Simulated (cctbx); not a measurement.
# Bonding in the diffraction of Cu₃Pt

Cu₃Pt (space group Pm3̄m, No. 221), a = 3.736 Å. Static structure factors of the conventional cell, from a density by PBE in GPAW (a 450 eV cutoff and 6 × 6 × 6 k-points), are set against those of free spherical atoms at the same places. The geometry is the one relaxed with PBE. The right panel gives the relative changes of the structure factors for X-rays and for electrons, without the weakest reflections.

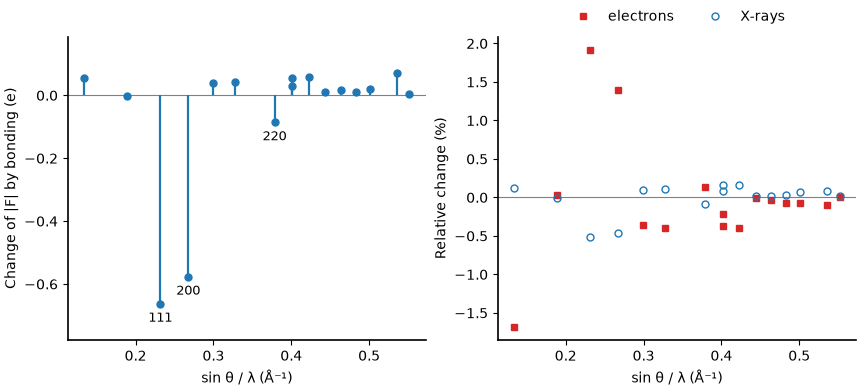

Among the reflections shown the largest change is on 111: |F| goes from 130.31 to 129.65 e, a change of −0.5 %. Past 0.38 Å⁻¹ no reflection shown changes by more than 0.09 e. Bonding rearranges the outer electrons, which are spread out and therefore scatter to small angles alone. Electrons feel the nuclei and the electrons together, and at low angles the two nearly cancel, so the same change of density weighs more: for electrons the structure factor of 111 changes by 1.9 %, for X-rays by −0.5 %.

```
reflection  d (Å)  free atoms (e)  crystal (e)  change (e)
       100  3.736           45.70        45.75       0.056
       110  2.642           43.32        43.31      −0.002
       111  2.157          130.31       129.65      −0.663
       200  1.868          123.60       123.02      −0.577
       210  1.671           38.83        38.86       0.038
       211  1.525           37.79        37.83       0.042
       220  1.321          104.59       104.50      −0.086
       221  1.246           35.37        35.43       0.055
```

The run says nothing on whether this crystal structure is the stable one.

Unless a measurement is named, the values are calculated.

Wall times in the study that this comes from, which may hold more runs than are used here (Cu3Pt), on shared hosts:

| program | run | level | atoms | k-mesh | cutoff | hardware | wall time |
| --- | --- | --- | --- | --- | --- | --- | --- |
| GPAW | SCF and density | PBE | 4 | 6×6×6 | 450 eV | 4 MPI ranks of Arm Neoverse N1 | 18 s |
| cctbx | structure factors | – | – | – | – | 1 thread of Arm Neoverse N1 | 0.51 s |

Each time is that of one step. Some steps read the files of earlier runs, which need not all be listed here.
